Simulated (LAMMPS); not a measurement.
# From melt to solid: 76SiO₂–18Al₂O₃–5BaO (mol %) glass

252 atoms are held at 4000 K as a melt and then, over the shaded 74 ps, cooled to 300 K at 50 K/ps at fixed volume, with the pair potential of Pedone and co-workers (2006) in LAMMPS; after 10 ps more at zero pressure the cell has 2.76 g/cm³. Dots are single snapshots.

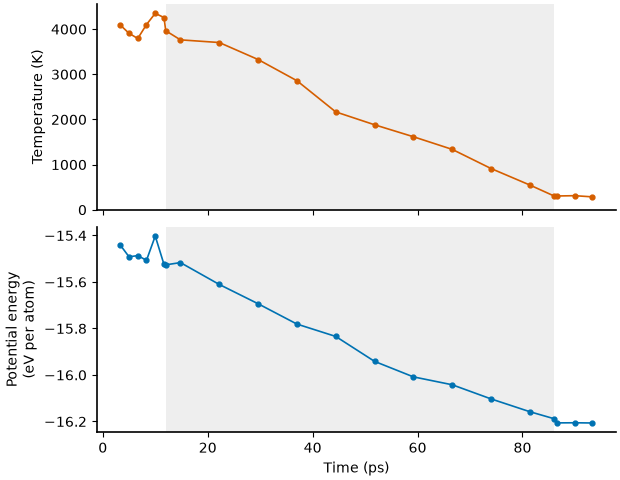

From the melt to the end the potential energy falls by 0.72 eV per atom. Atoms that swing about fixed places lose 3/2 k_B of it for each kelvin, 0.49 eV from the mean 4062 K of the melt to 299 K; the other 0.23 eV goes with the change of structure, and with the wider swings of a melt. 50 K/ps is 5 × 10¹³ K/s, far faster than bulk samples can be quenched.

Values given without a source come from calculations.

Cost of the run (LAMMPS, preparing the cell, Ba2Al14Si29O81, 252 atoms): 53 s of wall time on 1 thread of Arm Neoverse V1, shared host.
